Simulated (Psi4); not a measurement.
# HF/def2-QZVPPD (density fitting, core potential, sweep point 7) run of HgCl2 (SMILES [Cl][Hg][Cl])

What is the vertical electron affinity of HgCl2 at HF/def2-QZVPPD (density fitting, core potential, sweep point 7)? Input form: a Python script.

The calculation is run with Psi4 1.11.

### 1 The molecule

HgCl2: 3 atoms, total charge 0, spin state singlet. SMILES: `[Cl][Hg][Cl]`. The shape comes from GFN2-xTB, which is rough for such elements, and wasn't checked as a minimum.

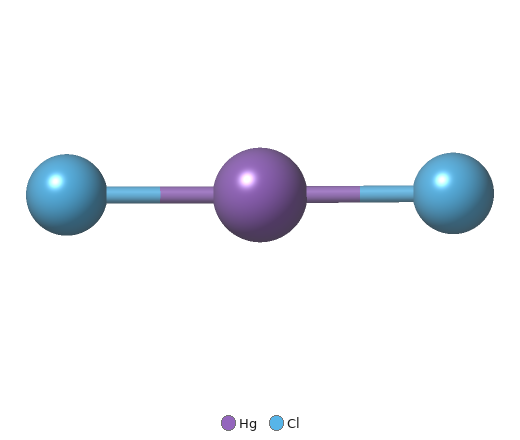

The structure, seen from a chosen angle (mercury purple, chlorine blue).

### 2 A single-point energy at HF/def2-QZVPPD (density fitting, core potential, sweep point 7)

run.py reads:

```python
import psi4

psi4.set_memory(1600000000)
psi4.set_num_threads(1)
psi4.set_output_file('cl2hg.out', False)

m = psi4.geometry("""
0 1
Hg    -0.006080    -0.003510     0.000820
Cl    -0.014700    -0.020320     2.301100
Cl     0.020780     0.023830    -2.301920
symmetry c1
""")

options = {'basis': 'def2-QZVPPD', 'puream': True, 'scf_type': 'df'}
psi4.set_options(options)

E = psi4.energy("hf")
print(f'total energy {E:.8f} hartree = {E * 27.211386:.5f} eV')
```

The run is started by

```console
$ python run.py
```

cl2hg.out:

```text
[...]
    !!!  WARNING: ECP capability is in beta. Please check occupations closely.  !!!
[...]
  Running in c1 symmetry.
[...]
  Nuclear repulsion =  189.558138752732077
[...]
  Multiplicity = 1
[...]
  Nalpha       = 27
  Nbeta        = 27
[...]
    Number of basis functions: 246
[...]
   @DF-RHF iter   1: -1071.56897251624082   -7.54348e-01   1.51847e-03 DIIS/ADIIS
[...]
   @DF-RHF iter   8: -1071.64909564211962   -1.01370e-07   2.97718e-07 DIIS
[...]
    Orbital Energies [Eh]
    ---------------------
    Doubly Occupied:
       1A   -104.829824     2A   -104.829558     3A    -10.554076
       4A    -10.553787     5A     -8.020909     6A     -8.020615
       7A     -8.019647     8A     -8.019647     9A     -8.019360
      10A     -8.019360    11A     -5.154867    12A     -3.146581
      13A     -3.144261    14A     -3.144261    15A     -1.081674
      16A     -1.062127    17A     -0.726280    18A     -0.726279
      19A     -0.724116    20A     -0.712059    21A     -0.712059
      22A     -0.510898    23A     -0.479489    24A     -0.469189
      25A     -0.469187    26A     -0.446111    27A     -0.446110
[...]
  @DF-RHF Final Energy: -1071.64909564211962
   => Energetics <=
    Nuclear Repulsion Energy =            189.5581387527320771
    One-Electron Energy =               -1918.3298234873427646
    Two-Electron Energy =                 657.1225890924911255
    Total Energy =                      -1071.6490956421196188
[...]
 Multipole Moments:
 ------------------------------------------------------------------------------------
     Multipole            Electronic (a.u.)      Nuclear  (a.u.)        Total (a.u.)
 ------------------------------------------------------------------------------------
 L = 1.  Multiply by 2.5417464519 to convert [e a0] to [Debye]
 Dipole X            :          0.4141141           -0.4002024            0.0139117
 Dipole Y            :          0.0516255           -0.0467449            0.0048806
 Dipole Z            :          0.0000000            0.0000000            0.0000000
 Magnitude           :                                                    0.0147430
[...]
```

Standard output:

```text
total energy -1071.64909564 hartree = -29161.05720 eV
```

Run time: 4.8 s. Hardware: 1 thread of Intel Xeon Platinum 8375C at 2.90GHz (Ice Lake), shared host; peak memory 0.51 GiB.

### 3 The doublet anion, same level

run.py reads:

```python
import psi4

psi4.set_memory(1600000000)
psi4.set_num_threads(1)
psi4.core.set_output_file('run.log', False)

geom = psi4.geometry("""
-1 2
Hg    -0.006080    -0.003510     0.000820
Cl    -0.014700    -0.020320     2.301100
Cl     0.020780     0.023830    -2.301920
units angstrom
symmetry c1
""")

psi4.set_options({
    'reference': 'uhf',
    'puream': True,
    'scf_type': 'df',
    'maxiter': 150,
})

energy_value, wavefunction = psi4.energy('scf/def2-QZVPPD', molecule=geom, return_wfn=True)
print(f'total energy {energy_value:.8f} hartree = {energy_value * 27.211386:.5f} eV')
```

The run is started by

```console
$ python run.py
```

run.log:

```text
[...]
    !!!  WARNING: ECP capability is in beta. Please check occupations closely.  !!!
[...]
  Running in c1 symmetry.
[...]
  Nuclear repulsion =  189.558138752732077
[...]
  Multiplicity = 2
[...]
  Nalpha       = 28
  Nbeta        = 27
[...]
    Number of basis functions: 246
[...]
   @DF-UHF iter   1: -1071.54675824603055   -7.32134e-01   1.77092e-03 DIIS/ADIIS
[...]
   @DF-UHF iter   9: -1071.64488398897356   -5.21603e-07   8.89632e-07 DIIS
[...]
   @S^2 Observed:                7.592187157E-01
[...]
    Orbital Energies [Eh]
    ---------------------
    Alpha Occupied:
       1A   -104.622031     2A   -104.621724     3A    -10.349114
       4A    -10.348784     5A     -7.818484     6A     -7.818155
       7A     -7.813504     8A     -7.813504     9A     -7.813178
      10A     -7.813177    11A     -4.924878    12A     -2.921188
      13A     -2.912430    14A     -2.912429    15A     -0.895421
      16A     -0.878203    17A     -0.530031    18A     -0.499082
      19A     -0.499080    20A     -0.481926    21A     -0.481926
      22A     -0.319181    23A     -0.312365    24A     -0.278097
      25A     -0.278095    26A     -0.253277    27A     -0.253277
      28A     -0.015797
    Alpha Virtual:
[...]
  @DF-UHF Final Energy: -1071.64488398897356
   => Energetics <=
    Nuclear Repulsion Energy =            189.5581387527320771
    One-Electron Energy =               -1929.7515988511142950
    Two-Electron Energy =                 668.5485761094086001
    Total Energy =                      -1071.6448839889735609
  UHF NO Occupations:
  HONO-2 :   26  A 1.9992594
  HONO-1 :   27  A 1.9974449
[...]
 Multipole Moments:
 ------------------------------------------------------------------------------------
     Multipole            Electronic (a.u.)      Nuclear  (a.u.)        Total (a.u.)
 ------------------------------------------------------------------------------------
 L = 1.  Multiply by 2.5417464519 to convert [e a0] to [Debye]
 Dipole X            :          0.3666163           -0.4002024           -0.0335861
 Dipole Y            :          0.0542768           -0.0467449            0.0075320
 Dipole Z            :          0.0000123            0.0000000            0.0000123
 Magnitude           :                                                    0.0344203
[...]
```

The script printed:

```text
total energy -1071.64488399 hartree = -29160.94259 eV
```

Run time: 6.3 s. Hardware: 1 thread of Intel Xeon Platinum 8375C at 2.90GHz (Ice Lake), shared host; peak memory 0.51 GiB.

### 4 Outcome

Level: HF/def2-QZVPPD (density fitting, core potential, sweep point 7).

| quantity | value |
| --- | --- |
| singlet HgCl2: total energy | -1071.64910 Eh |
| singlet HgCl2: dipole moment | 0.04 D |
| singlet HgCl2: HOMO energy | -12.14 eV |
| singlet HgCl2: LUMO energy | 0.54 eV |
| singlet HgCl2: HOMO–LUMO gap | 12.68 eV |
| doublet anion: total energy | -1071.64488 Eh |
| doublet anion: HOMO energy (highest over α and β) | -0.43 eV |
| doublet anion: LUMO energy (lowest over α and β) | 4.15 eV |
| doublet anion: ⟨S²⟩ | 0.759 |
| vertical electron affinity (to the doublet anion) | -0.115 eV |

The anion lies 0.11 eV (11.1 kJ/mol) above the neutral: the electron isn't bound at this level, and such a value depends on the basis. Hartree–Fock misses the correlation that binds many anions.
